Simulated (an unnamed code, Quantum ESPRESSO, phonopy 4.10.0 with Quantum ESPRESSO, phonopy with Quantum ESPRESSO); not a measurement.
# KBaI3 (Pm-3m): zone-centre modes from displaced atoms

Is this structure of KBaI3 (Pm-3m) stable at the zone centre?

Calculated with Quantum ESPRESSO 7.5; DFT LDA, plane waves, GBRV ultrasoft pseudopotentials (first level).

The structure was built from a prototype and need not be the compound's stable phase.

### 1. The structure

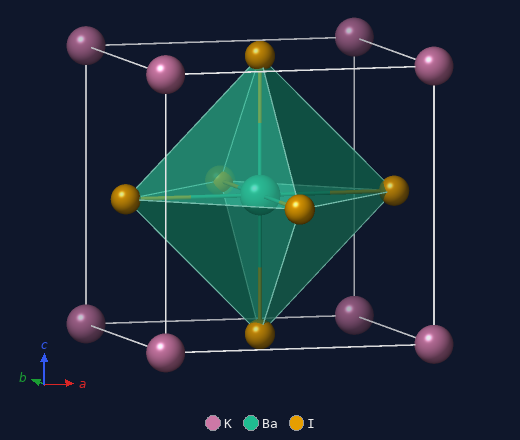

The cell as given, slightly off an axis (potassium pink, barium teal, iodine orange). Some periodic images of atoms are drawn too.

As a file:

```cif
data_structure
_symmetry_space_group_name_H-M 'Pm-3m'
_symmetry_Int_Tables_number 221
_cell_length_a 6.9580
_cell_length_b 6.9580
_cell_length_c 6.9580
_cell_angle_alpha 90.000
_cell_angle_beta 90.000
_cell_angle_gamma 90.000
_cell_volume 336.86
loop_
_atom_site_label
_atom_site_type_symbol
_atom_site_symmetry_multiplicity
_atom_site_Wyckoff_symbol
_atom_site_fract_x
_atom_site_fract_y
_atom_site_fract_z
_atom_site_occupancy
K1 K 1 a 0.00000 0.00000 0.00000 1
Ba1 Ba 1 b 0.50000 0.50000 0.50000 1
I1 I 3 c 0.50000 0.50000 0.00000 1
```

### 2. A probe with smearing

A cheap run with smearing and empty bands tells whether the crystal has a gap, which sets the smearing width and the k meshes later on.

This step: DFT LDA, scalar-relativistic, plane waves, PAW (unnamed code).

input.yaml

```yaml
crystal:
  lattice:
    - [6.958, 0.0, 0.0]
    - [0.0, 6.958, 0.0]
    - [0.0, 0.0, 6.958]
  atoms:
    - { symbol: K, position: [0.0, 0.0, 0.0] }
    - { symbol: Ba, position: [0.5, 0.5, 0.5] }
    - { symbol: I, position: [0.5, 0.5, 0.0] }
    - { symbol: I, position: [0.5, 0.0, 0.5] }
    - { symbol: I, position: [0.0, 0.5, 0.5] }
kpoints:
  mp_grid: { grid: [4, 4, 4] }
hamiltonian:
  xc: lda
scf:
  occupations: { method: gaussian, width: 0.1 }
output:
  forces: true
  stress: true
  eigenvalues: true
```

Command:

```console
$ dft run input.yaml --threads 2 --pin off --max-ram 5120MiB --backend cpu --events-out ev --progress --plain --runs-dir out
```

Numbers of over 12 decimals in the logs are rounded to 6 here.

The log of the run:

```text
Engine: dft, aarch64-unknown-linux-gnu
Pseudopotentials: kind: paw
Pseudopotential: K, paw, valence charge 9, recommended cutoff 420 eV (normal), K.paw
Pseudopotential: Ba, paw, valence charge 10, recommended cutoff 420 eV (normal), Ba.paw
Pseudopotential: I, paw, valence charge 17, recommended cutoff 420 eV (normal), I.paw
Functional definition: SPW92
  exchange = slater_x
  correlation = pw_c
Crystal: 5 atoms, lattice volume = 336.863 Å³
Basis set: ecut = 420 eV, 6619 PW (Γ)
Bands: 42, of which v1, the nominal top of the filled ones, is band 35 counted from 1 (34 counted from 0)
Symmetry: 48 space group operations
Space group: Pm-3m (ITA 221), of the structure as read, at distance tolerance 7.0e-5 Å
k-points: 10 of 64
Non-local potential: K, projectors of the file, l = 0: 3, l = 1: 2, l = 2: 2
Non-local potential: Ba, projectors of the file, l = 0: 3, l = 1: 2, l = 2: 2, l = 3: 2
[...]
--- Forces (eV/Å), atoms counted from 1 ---
  atom   1  K     -0.00000000     0.00000000     0.00000000
  atom   2  Ba     0.00000000    -0.00000000     0.00000000
  atom   3  I      0.00000000    -0.00000000     0.00000000
  atom   4  I      0.00000000    -0.00000000     0.00000000
  atom   5  I      0.00000000    -0.00000000     0.00000000
  max |Σ_I F_I| component: 2.34e-28 eV/Å
--- Stress (GPa, compression-positive) ---
       -1.854013       0.000000       0.000000
        0.000000      -1.854013       0.000000
       -0.000000       0.000000      -1.854013
  P = ⅓ Tr σ = -1.8540 GPa (-18.540 kbar)
--- Band table (eV; the first three rows and the last of 10) ---
  k-point 0: bands = [... 31 lower, 0.2586, 0.3682, 0.3682, 0.3682, 3.3994, 4.4706, 4.4706, 4.4706, ... 2 higher]
  k-point 1: bands = [... 31 lower, 0.1768, 0.2272, 0.3394, 0.3394, 3.7837, 4.5100, 4.8219, 4.8219, ... 2 higher]
  k-point 2: bands = [... 31 lower, 0.0493, 0.1968, 0.3307, 0.3307, 4.4841, 4.5527, 4.7541, 5.2843, ... 2 higher]
  k-point 9: bands = [... 31 lower, -0.4346, 0.5911, 0.5911, 0.5911, 4.2082, 5.7686, 5.7686, 5.7686, ... 2 higher]
[key lines of the parts left out:]
SCF converged after 7 iterations
Free energy (F): -29350.230616 eV
Fermi energy:    1.998664 eV
```

Wall time 7.8 s (2 threads of Arm Neoverse N1, shared host); peak memory 0.56 GiB; 15 s of CPU time.

Worked out from the results:

```yaml
pressure: -1.854 GPa
gap_on_the_k_mesh: 2.808 eV
volume_per_atom: 67.37 Å³
```

A gap of 2.8 eV opens on this mesh, so the crystal is taken as an insulator; the start stands at -1.9 GPa.

### 3. The level's own cell, Quantum ESPRESSO LDA

A level has its own equilibrium cell, which is sought here. Plane waves with GBRV ultrasoft potentials: the basis doesn't move with the atoms and converges with the cutoff.

This step: DFT LDA, plane waves, GBRV ultrasoft pseudopotentials (Quantum ESPRESSO 7.5).

relax.py

```python
import os
import numpy as np
from ase.io import read, write
from ase.calculators.espresso import Espresso, EspressoProfile
from ase.constraints import FixSymmetry
from ase.optimize import BFGS
from ase.filters import FrechetCellFilter

def calculator(label):
    return Espresso(profile=EspressoProfile(command='mpirun -n 2 pw.x -nk 2', pseudo_dir=os.path.abspath('pseudo')), directory=label,
                    pseudopotentials={'K': 'K.upf', 'Ba': 'Ba.upf', 'I': 'I.upf'}, kpts=(4, 4, 4),
                    input_data=dict(ecutwfc=40.0, ecutrho=240.0, occupations='smearing', smearing='gaussian', degauss=0.002, conv_thr=1e-10,
                                    mixing_beta=0.7, electron_maxstep=200, tprnfor=True, tstress=True))

atoms = read('POSCAR')
atoms.set_constraint(FixSymmetry(atoms, symprec=1e-3))
atoms.calc = calculator('relax')
opt = BFGS(FrechetCellFilter(atoms), trajectory='relax.traj')
if not opt.run(fmax=0.002, steps=80):
    raise RuntimeError('relaxation not converged')
print('cell', atoms.cell.cellpar().round(4), 'volume per atom', round(atoms.get_volume() / len(atoms), 4))
```

POSCAR

```
K  Ba I 
 1.0000000000000000
     6.9580000000000002    0.0000000000000000    0.0000000000000000
     0.0000000000000000    6.9580000000000002    0.0000000000000000
     0.0000000000000000    0.0000000000000000    6.9580000000000002
 K   Ba  I  
   1   1   3
Direct
  0.0000000000000000  0.0000000000000000  0.0000000000000000
  0.5000000000000000  0.5000000000000000  0.5000000000000000
  0.5000000000000000  0.5000000000000000  0.0000000000000000
  0.5000000000000000  0.0000000000000000  0.5000000000000000
  0.0000000000000000  0.5000000000000000  0.5000000000000000
```

Command:

```console
$ python relax.py
```

The log of the run:

```text
[clock times left out]
Step          Energy          fmax
BFGS:    0    -4379.525816        0.822225
BFGS:    1    -4379.552735        0.801648
BFGS:    2    -4379.879101        0.376664
BFGS:    3    -4379.915776        0.148905
BFGS:    4    -4379.934339        0.016457
BFGS:    5    -4379.933831        0.000403
cell [ 6.4957  6.4957  6.4957 90.     90.     90.    ] volume per atom 54.8153
```

The steps of the relaxation:

```
step  energy less that of the first step (eV)  volume (Å³)
   1                                   0.0000       336.86
   2                                  -0.0269       334.50
   3                                  -0.3533       296.67
   4                                  -0.3900       266.74
   5                                  -0.4085       274.90
   6                                  -0.4080       274.08
```

```
conventional cell, symmetrised  before  after   change
                         a (Å)   6.958  6.496   -6.6 %
                         b (Å)   6.958  6.496   -6.6 %
                         c (Å)   6.958  6.496   -6.6 %
              volume (Å³/atom)   67.37  54.82  -18.6 %
```

The relaxed structure:

```cif
data_structure
_symmetry_space_group_name_H-M 'P 1'
_symmetry_Int_Tables_number 1
_cell_length_a 6.4957
_cell_length_b 6.4957
_cell_length_c 6.4957
_cell_angle_alpha 90.000
_cell_angle_beta 90.000
_cell_angle_gamma 90.000
_cell_volume 274.08
loop_
_atom_site_label
_atom_site_type_symbol
_atom_site_fract_x
_atom_site_fract_y
_atom_site_fract_z
_atom_site_occupancy
K1 K 0.00000 0.00000 0.00000 1
Ba2 Ba 0.50000 0.50000 0.50000 1
I3 I 0.50000 0.50000 0.00000 1
I4 I 0.50000 0.00000 0.50000 1
I5 I 0.00000 0.50000 0.50000 1
```

Worked out from the results:

| Quantity | Value |
| --- | --- |
| volume per atom | 54.82 Å³ |

The free energy falls by 81.6 meV an atom, and the optimiser's largest gradient, the cell's included, ends at 4.0e-4 eV/Å.

### 4. Displaced cells, Quantum ESPRESSO LDA (own cell)

At the zone centre all cells move alike, so single atoms of the unit cell are moved, by 0.02 Å along the few directions that symmetry leaves unlike.

forces.py

```python
import os
import numpy as np
from ase.io import read, write
from ase.calculators.espresso import Espresso, EspressoProfile
from glob import glob

def calculator(label):
    return Espresso(profile=EspressoProfile(command='mpirun -n 2 pw.x -nk 2', pseudo_dir=os.path.abspath('pseudo')), directory=label,
                    pseudopotentials={'K': 'K.upf', 'Ba': 'Ba.upf', 'I': 'I.upf'}, kpts=(4, 4, 4),
                    input_data=dict(ecutwfc=40.0, ecutrho=240.0, occupations='smearing', smearing='gaussian', degauss=0.002, conv_thr=1e-10,
                                    mixing_beta=0.7, electron_maxstep=200, tprnfor=True, tstress=False))

forces = []
for name in sorted(glob('POSCAR-*')):
    atoms = read(name, format='vasp')
    atoms.calc = calculator(name.replace('POSCAR', 'disp'))
    forces.append(atoms.get_forces())
    print(name, 'energy', round(atoms.get_potential_energy(), 6), 'eV  largest force', round(float(abs(forces[-1]).max()), 5), 'eV/A', flush=True)
np.save('forces.npy', np.array(forces))
```

POSCAR

```
K  Ba I 
 1.0000000000000000
     6.4956683000000002    0.0000000000000000    0.0000000000000000
     0.0000000000000000    6.4956683000000002    0.0000000000000000
     0.0000000000000000    0.0000000000000000    6.4956683000000002
 K   Ba  I  
   1   1   3
Direct
  0.0000000000000000  0.0000000000000000  0.0000000000000000
  0.5000000000000000  0.5000000000000000  0.5000000000000000
  0.5000000000000000  0.5000000000000000  0.0000000000000000
  0.5000000000000000  0.0000000000000000  0.5000000000000000
  0.0000000000000000  0.5000000000000000  0.5000000000000000
```

displace.py

```python
import phonopy
from phonopy.interface.calculator import read_crystal_structure, write_supercells_with_displacements

cell, info = read_crystal_structure('POSCAR', interface_mode='vasp')
ph = phonopy.Phonopy(cell, supercell_matrix=[1, 1, 1], primitive_matrix='P')
ph.generate_displacements(distance=0.02)
write_supercells_with_displacements('vasp', ph.supercell, ph.supercells_with_displacements)
ph.save('phonopy_disp.yaml')
print(len(ph.supercells_with_displacements), 'displaced supercells of', len(ph.supercell), 'atoms')
```

Command:

```console
$ python displace.py
$ python forces.py
```

The log of the run:

```text
POSCAR-001 energy -4379.933879 eV  largest force 0.0077 eV/A
POSCAR-002 energy -4379.932821 eV  largest force 0.0985 eV/A
POSCAR-003 energy -4379.93331 eV  largest force 0.07808 eV/A
```

The largest force components lie between 0.0077 and 0.099 eV/Å.

### 5. From forces to phonons, Quantum ESPRESSO LDA (own cell)

Forces over shifts give the constants, symmetry fills in the rest, and the drift of the forces is removed so that the acoustic modes vanish at Γ.

phonons.py

```python
import numpy as np
import phonopy

ph = phonopy.load('phonopy_disp.yaml', produce_fc=False, is_nac=False)
f = np.load('forces.npy')
ph.forces = f - f.mean(axis=1, keepdims=True)
ph.produce_force_constants()
ph.symmetrize_force_constants()
ph.run_qpoints([[0, 0, 0]])
print('THz', np.round(ph.qpoints.frequencies[0], 3))
ph.set_irreps([0, 0, 0], degeneracy_tolerance=0.05)
ph.show_irreps()
```

Command:

```console
$ python phonons.py
```

The log of the run:

```text
THz [-1.747 -1.747 -1.747 -0.831 -0.831 -0.831 -0.     0.     0.     0.662
  0.662  0.662  4.316  4.316  4.316]

-------------------------------
  Irreducible representations
-------------------------------
q-point: [0. 0. 0.]
Point group: m-3m
Point group at q-point: m-3m

Original rotation matrices:

     1         2         3         4         5         6
 --------  --------  --------  --------  --------  --------
  1  0  0  -1  0  0   0 -1  0   0  1  0  -1  0  0   1  0  0
  0  1  0   0 -1  0   1  0  0  -1  0  0   0 -1  0   0  1  0
  0  0  1   0  0 -1   0  0  1   0  0 -1   0  0  1   0  0 -1

     7         8         9        10        11        12
 --------  --------  --------  --------  --------  --------
  0  1  0   0 -1  0   1  0  0  -1  0  0   0 -1  0   0  1  0
 -1  0  0   1  0  0   0 -1  0   0  1  0  -1  0  0   1  0  0
  0  0  1   0  0 -1   0  0 -1   0  0  1   0  0 -1   0  0  1

    13        14        15        16        17        18
 --------  --------  --------  --------  --------  --------
 -1  0  0   1  0  0   0  1  0   0 -1  0   0  0  1   0  0 -1
  0  1  0   0 -1  0   1  0  0  -1  0  0   1  0  0  -1  0  0
  0  0 -1   0  0  1   0  0 -1   0  0  1   0  1  0   0 -1  0

    19        20        21        22        23        24
 --------  --------  --------  --------  --------  --------
  0  0  1   0  0 -1   0  0  1   0  0 -1   0  0  1   0  0 -1
  0 -1  0   0  1  0  -1  0  0   1  0  0   0  1  0   0 -1  0
  1  0  0  -1  0  0   0 -1  0   0  1  0  -1  0  0   1  0  0

    25        26        27        28        29        30
 --------  --------  --------  --------  --------  --------
  0  0 -1   0  0  1   0  0 -1   0  0  1   0  0 -1   0  0  1
  1  0  0  -1  0  0   0 -1  0   0  1  0  -1  0  0   1  0  0
  0 -1  0   0  1  0  -1  0  0   1  0  0   0  1  0   0 -1  0

    31        32        33        34        35        36
 --------  --------  --------  --------  --------  --------
  0  0 -1   0  0  1   0  1  0   0 -1  0   1  0  0  -1  0  0
[...]
37        38        39        40        41        42
 --------  --------  --------  --------  --------  --------
[...]
43        44        45        46        47        48
 --------  --------  --------  --------  --------  --------
[...]
Transformation matrix:

 1.000  0.000  0.000
 0.000  1.000  0.000
 0.000  0.000  1.000

Rotation matrices after transformation matrix:

     E         i        C4        S4       C4^2       sgh
 --------  --------  --------  --------  --------  --------
[...]
C4        S4       C4^2       sgh       C2        sgd
 --------  --------  --------  --------  --------  --------
[...]
C4^2       sgh       C2        sgd       C3        S6
 --------  --------  --------  --------  --------  --------
[...]
C2        sgd       C3        S6        C4        S4
 --------  --------  --------  --------  --------  --------
[...]
C3        S6        C2        sgd       C3        S6
 --------  --------  --------  --------  --------  --------
[...]
C4        S4        C3        S6        C4        S4
 --------  --------  --------  --------  --------  --------
[...]
0  1  0   0 -1  0   0  0  1   0  0 -1   0  0  1   0  0 -1
  1  0  0  -1  0  0   1  0  0  -1  0  0   0 -1  0   0  1  0

    C3        S6        C2        sgd       C3        S6
 --------  --------  --------  --------  --------  --------
  0 -1  0   0  1  0  -1  0  0   1  0  0   0 -1  0   0  1  0
  0  0  1   0  0 -1   0  0  1   0  0 -1   0  0 -1   0  0  1
 -1  0  0   1  0  0   0  1  0   0 -1  0   1  0  0  -1  0  0

    C2        sgd       C3        S6        C4        S4
 --------  --------  --------  --------  --------  --------
 -1  0  0   1  0  0   0  1  0   0 -1  0   1  0  0  -1  0  0
  0  0 -1   0  0  1   0  0 -1   0  0  1   0  0 -1   0  0  1
  0 -1  0   0  1  0  -1  0  0   1  0  0   0  1  0   0 -1  0

Character table:

  1 (  -1.747): T1u
    ( 3,   0.0) ( 3, 180.0) ( 1,   0.0) ( 1, 180.0) ( 1, 180.0) ( 1,   0.0)
    ( 1,   0.0) ( 1, 180.0) ( 1, 180.0) ( 1,   0.0) ( 1, 180.0) ( 1,   0.0)
    ( 1, 180.0) ( 1,   0.0) ( 1, 180.0) ( 1,   0.0) ( 0,   0.0) ( 0,   0.0)
    ( 1, 180.0) ( 1,   0.0) ( 0,   0.0) ( 0,   0.0) ( 1,   0.0) ( 1, 180.0)
    ( 0,   0.0) ( 0,   0.0) ( 1, 180.0) ( 1,   0.0) ( 0,   0.0) ( 0,   0.0)
    ( 1,   0.0) ( 1, 180.0) ( 0,   0.0) ( 0,   0.0) ( 1,   0.0) ( 1, 180.0)
    ( 0,   0.0) ( 0,   0.0) ( 1, 180.0) ( 1,   0.0) ( 0,   0.0) ( 0,   0.0)
    ( 1, 180.0) ( 1,   0.0) ( 0,   0.0) ( 0,   0.0) ( 1,   0.0) ( 1, 180.0)

  4 (  -0.831): T2u
    ( 3,   0.0) ( 3, 180.0) ( 1, 180.0) ( 1,   0.0) ( 1, 180.0) ( 1,   0.0)
    ( 1, 180.0) ( 1,   0.0) ( 1, 180.0) ( 1,   0.0) ( 1,   0.0) ( 1, 180.0)
    ( 1, 180.0) ( 1,   0.0) ( 1,   0.0) ( 1, 180.0) ( 0,   0.0) ( 0,   0.0)
    ( 1,   0.0) ( 1, 180.0) ( 0,   0.0) ( 0,   0.0) ( 1, 180.0) ( 1,   0.0)
    ( 0,   0.0) ( 0,   0.0) ( 1,   0.0) ( 1, 180.0) ( 0,   0.0) ( 0,   0.0)
    ( 1, 180.0) ( 1,   0.0) ( 0,   0.0) ( 0,   0.0) ( 1, 180.0) ( 1,   0.0)
    ( 0,   0.0) ( 0,   0.0) ( 1,   0.0) ( 1, 180.0) ( 0,   0.0) ( 0,   0.0)
    ( 1,   0.0) ( 1, 180.0) ( 0,   0.0) ( 0,   0.0) ( 1, 180.0) ( 1,   0.0)

  7 (  -0.000): T1u
[...]
10 (   0.662): T1u
[...]
13 (   4.316): T1u
    ( 3,   0.0) ( 3, 180.0) ( 1,   0.0) ( 1, 180.0) ( 1, 180.0) ( 1,   0.0)
    ( 1,   0.0) ( 1, 180.0) ( 1, 180.0) ( 1,   0.0) ( 1, 180.0) ( 1,   0.0)
    ( 1, 180.0) ( 1,   0.0) ( 1, 180.0) ( 1,   0.0) ( 0,   0.0) ( 0,   0.0)
    ( 1, 180.0) ( 1,   0.0) ( 0,   0.0) ( 0,   0.0) ( 1,   0.0) ( 1, 180.0)
    ( 0,   0.0) ( 0,   0.0) ( 1, 180.0) ( 1,   0.0) ( 0,   0.0) ( 0,   0.0)
    ( 1,   0.0) ( 1, 180.0) ( 0,   0.0) ( 0,   0.0) ( 1,   0.0) ( 1, 180.0)
    ( 0,   0.0) ( 0,   0.0) ( 1, 180.0) ( 1,   0.0) ( 0,   0.0) ( 0,   0.0)
    ( 1, 180.0) ( 1,   0.0) ( 0,   0.0) ( 0,   0.0) ( 1,   0.0) ( 1, 180.0)
```

Worked out from the results:

- highest optical zone-centre mode (no LO-TO term): 144.0 cm⁻¹
- lowest optical zone-centre mode: -58.26 cm⁻¹

No LO-TO term; unit eigenvectors of the mass-weighted matrix. The modes at Γ (shares of kinetic energy by element, %) (negative means imaginary):

```
mode  frequency (cm⁻¹)  symmetry  K %  Ba %  I %
   1             -58.3       T1u   80     1   19
   2             -58.3       T1u   80     1   19
   3             -58.3       T1u   80     1   19
   4             -27.7       T2u    0     0  100
   5             -27.7       T2u    0     0  100
   6             -27.7       T2u    0     0  100
   7               0.0       T1u    7    25   68
   8               0.0       T1u    7    25   68
   9               0.0       T1u    7    25   68
  10              22.1       T1u   13    32   56
  11              22.1       T1u   13    32   56
  12              22.1       T1u   13    32   56
  13             144.0       T1u    0    43   57
  14             144.0       T1u    0    43   57
  15             144.0       T1u    0    43   57
```

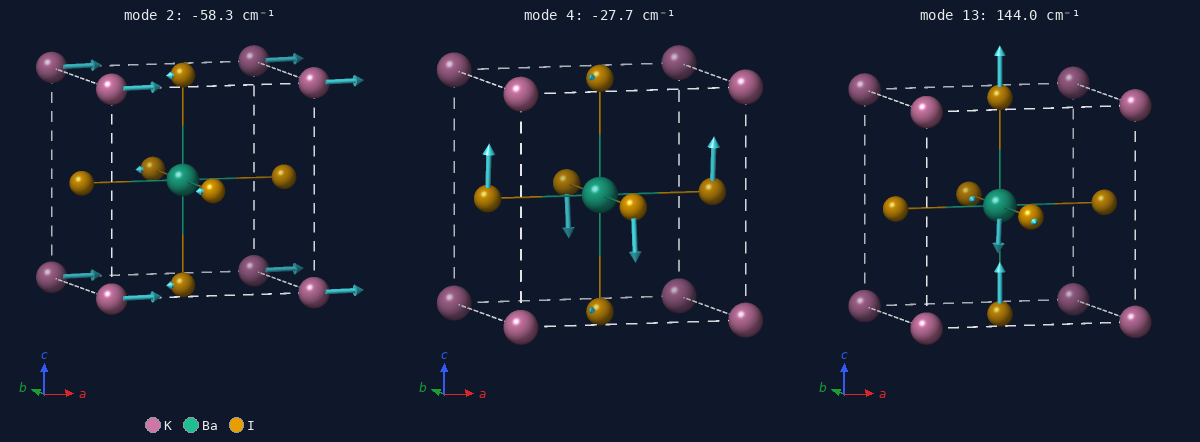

Displacement patterns of modes 2, 4 and 13 at Γ; arrows are exaggerated. Some periodic images of atoms are drawn too.

The lowest optical mode at Γ is imaginary, 58i cm⁻¹.

### 6. Outcome

| Item | Value |
| --- | --- |
| space group after relaxation | Pm-3m |
| highest optical zone-centre mode (no LO-TO term) (first level) | 144.0 cm⁻¹ |

What this shows: With Quantum ESPRESSO LDA the optical modes of KBaI3 at the zone centre run from 58i to 144 cm⁻¹, so the structure is a saddle point at this level. Without the LO-TO term the highest polar mode is the transverse one. Run on this crystal but set aside and not shown: CP2K LDA DZVP-MOLOPT-SR-GTH (Gaussian sets with semicore s-block shells gave wrong forces in tests; it missed the first level by 1.9 % in the root mean square); GPAW LDA szp(dzp) (a grid too coarse for forces; it missed the first level by 16 % in the root mean square). No LO-TO term was added to the displaced-cell results, so polar modes near Γ lack their splitting. These are harmonic frequencies at zero temperature: anharmonic shifts and linewidths and thermal expansion are left out. Spin-orbit coupling is left out, which can matter for the heavy elements here. The structure is a hypothetical one, built on a prototype.

[Host names and launcher messages were left out of these logs when they were recorded.]

[Logs are printed without paths, hosts, clocks, repeated set-up lines and the standing remarks that a program may print on its own settings, such as how far it seeks lower states.]

[Hosts, paths, dates, database ids (printed as entryN), source tags and the programs' standing remarks are cut or masked in the printed files.]
